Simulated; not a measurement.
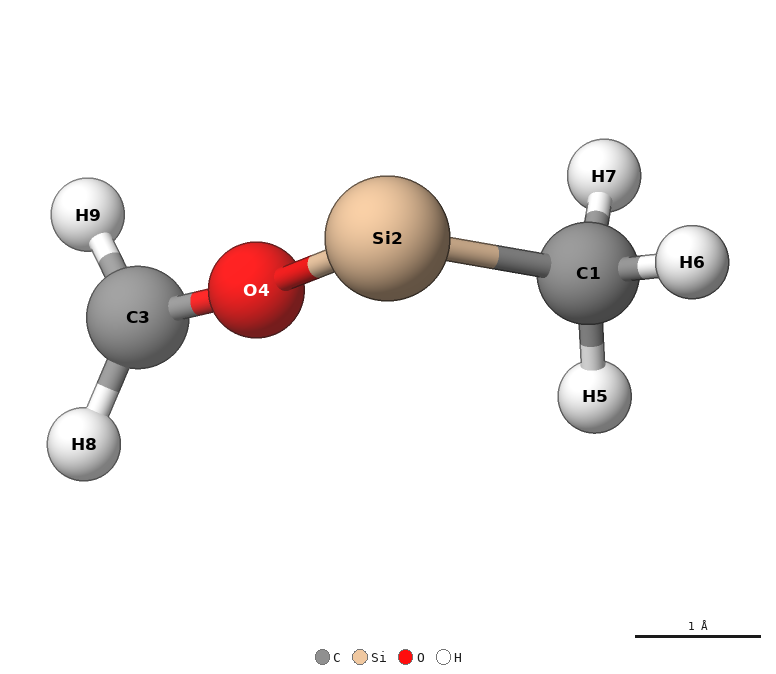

Atoms carry their numbers in the input. State: charge +1, singlet. The geometry was computed by an optimisation with PBE-D4/def2-SVP. No frequency run is at hand to confirm it as a minimum.

**How are the neighbours of atom 2 arranged?**

Si2 has 2 neighbours (C1 at 1.88, O4 at 1.79 Å); the arrangement is bent.

**How are the neighbours of atom 1 arranged?**

C1 has 4 neighbours (Si2 at 1.88, H5 at 1.11, H6 at 1.11, H7 at 1.12 Å); the arrangement is tetrahedral.

**What is the geometry at C3?**

C3 has 3 neighbours (O4 at 1.25, H8 at 1.11, H9 at 1.11 Å); the arrangement is trigonal planar.

Time and hardware: the run behind this (9 atoms in its input) took 38 s on 2 threads of Arm Neoverse V1. The host was shared, so the time is rough. The program was a development build.
